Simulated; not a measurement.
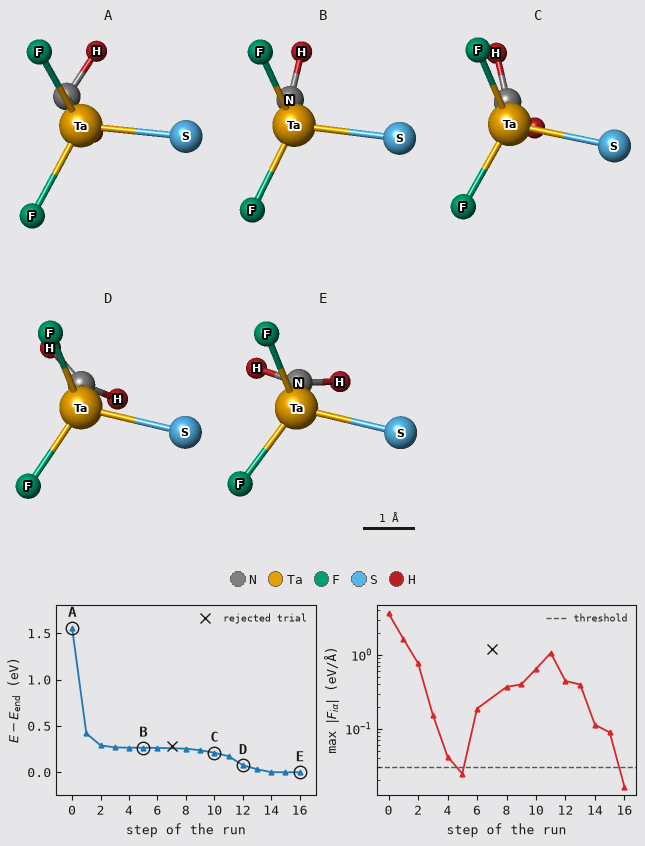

Frames of a relaxation of TaNH₂SF₂ (coarse preliminary run), marked on the history of the run. A ball-and-stick model, seen from a free direction.

The start comes from a force field.

The calculation used an electronic-structure code, RKS PBE-D4/def2-SVP.

The input:
```yaml
crystal:
  periodic: [false, false, false]
  atoms:
    - {symbol: N, position_ang: [-1.019500, 0.554300, 0.847700]}
    - {symbol: Ta, position_ang: [0.542200, -0.451900, -0.229600]}
    - {symbol: F, position_ang: [2.302700, -0.279000, 0.854900]}
    - {symbol: F, position_ang: [0.114300, -2.471500, -0.446600]}
    - {symbol: S, position_ang: [0.809900, 0.419100, -2.174100]}
    - {symbol: H, position_ang: [-0.798700, 1.623500, 0.867800]}
    - {symbol: H, position_ang: [-1.889700, 0.537500, 0.234300]}
basis:
  gaussian: {orbitals: def2-SVP}
hamiltonian: {xc: pbe, dispersion: d4}
relax: {f_tol: 0.03, max_steps: 200}
```

Launched with:
```bash
dft run in.yaml --threads 4 --pin off --events-out ev --progress --plain --max-ram 10444MiB
```

**Describe the path.**

The largest move after the best rigid fit is that of H6, 1.29 Å. By element the largest moves are H 1.29 Å, N 0.39 Å, F 0.36 Å, S 0.27 Å, Ta 0.04 Å. Near-neighbour distances that change, for instance: N1–Ta2 2.148 → 1.962 Å, Ta2–F4 2.076 → 1.894 Å, Ta2–F3 2.075 → 1.894 Å, N1–H6 1.092 → 1.028 Å. Bond angles that change, for instance: Ta2–N1–H7 107.3° → 127.3°, Ta2–N1–H6 108.7° → 122.6°, H6–N1–H7 101.0° → 110.1°. After 15 accepted moves (16 points after the start) the energy has fallen by 1.560 eV. The largest force component goes from 3.6 to 0.016 eV/Å. The line search rejected the trial step at point 7 of the run, counted from 0. The forces were under the threshold at step 5 (counted from 0), but the run went on from there. From step 0 to 5: F4 moves most (0.26 Å), energy −1.294 eV. From step 5 to 10: H6 moves most (0.40 Å), energy −0.054 eV. From step 10 to 12: H6 moves most (0.39 Å), energy −0.134 eV. From step 12 to 16: H6 moves most (0.42 Å), energy −0.077 eV.

```json
{"step": "0", "E − E(0), eV": "0.0000", "largest force component, eV/Å": "3.6451", "note": ""}
{"step": "1", "E − E(0), eV": "-1.1390", "largest force component, eV/Å": "1.6503", "note": ""}
{"step": "2", "E − E(0), eV": "-1.2688", "largest force component, eV/Å": "0.7717", "note": ""}
{"step": "3", "E − E(0), eV": "-1.2901", "largest force component, eV/Å": "0.1549", "note": ""}
{"step": "4", "E − E(0), eV": "-1.2937", "largest force component, eV/Å": "0.0420", "note": ""}
{"step": "5", "E − E(0), eV": "-1.2942", "largest force component, eV/Å": "0.0247", "note": ""}
{"step": "6", "E − E(0), eV": "-1.2959", "largest force component, eV/Å": "0.1876", "note": ""}
{"step": "7", "E − E(0), eV": "-1.2745", "largest force component, eV/Å": "1.1865", "note": "rejected"}
{"step": "8", "E − E(0), eV": "-1.3041", "largest force component, eV/Å": "0.3687", "note": ""}
{"step": "9", "E − E(0), eV": "-1.3204", "largest force component, eV/Å": "0.3988", "note": ""}
{"step": "10", "E − E(0), eV": "-1.3484", "largest force component, eV/Å": "0.6450", "note": ""}
{"step": "11", "E − E(0), eV": "-1.3853", "largest force component, eV/Å": "1.0631", "note": ""}
{"step": "12", "E − E(0), eV": "-1.4824", "largest force component, eV/Å": "0.4438", "note": ""}
{"step": "13", "E − E(0), eV": "-1.5262", "largest force component, eV/Å": "0.3975", "note": ""}
{"step": "14", "E − E(0), eV": "-1.5575", "largest force component, eV/Å": "0.1134", "note": ""}
{"step": "15", "E − E(0), eV": "-1.5592", "largest force component, eV/Å": "0.0893", "note": ""}
{"step": "16", "E − E(0), eV": "-1.5598", "largest force component, eV/Å": "0.0164", "note": ""}
```

Timing: the run behind this (7 atoms in its input) took 20 s (wall time) on 4 threads of Arm Neoverse V2. The host was shared, and the program was a development build.
